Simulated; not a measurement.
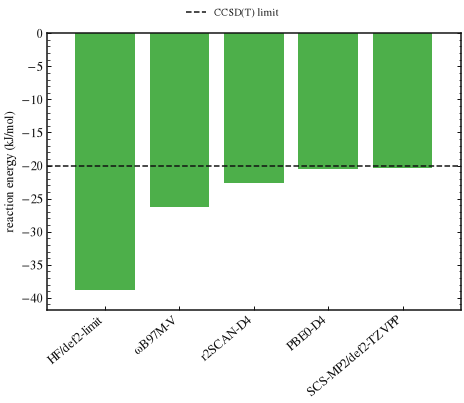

Electronic reaction energy of C₂H₆FNSn (C[N](C)[Sn][F]) [singlet] + CH₄O (CO) → CH₃FOSn (C[O][Sn][F]) [singlet] + C₂H₇N (CNC) (SMILES in brackets) at several levels (functionals in def2-TZVPP unless a basis is named), isolated molecules at PBE0-D4 triple-zeta geometries, minima by their frequencies, no zero-point or thermal terms. The line is frozen-core CCSD(T) at the basis limit (MP2 extrapolated from triple and quadruple zeta, plus CCSD(T) less MP2 in a smaller set). The distance of SCS-MP2/def2-TZVPP to the limit includes basis error. Core potentials past Kr.

### What range do the values span, the line included?

From −38.8 kJ/mol (HF/def2-limit) to −20.0 kJ/mol (CCSD(T) limit).

### What do zero-point energy and temperature add?

Zero-point change 2.0 kJ/mol; at 298.15 K and 1 bar the CCSD(T) limit plus thermal terms gives an enthalpy of reaction of −18.8 and a free energy of −21.6 kJ/mol (harmonic PBE0-D4 modes, ideal gas).

Known limits of this run: outer-core shells are correlated without core-valence functions, which makes the correlated values less sure; spin-orbit coupling is left out, and with Sn it can shift these values; one conformer of each flexible molecule.
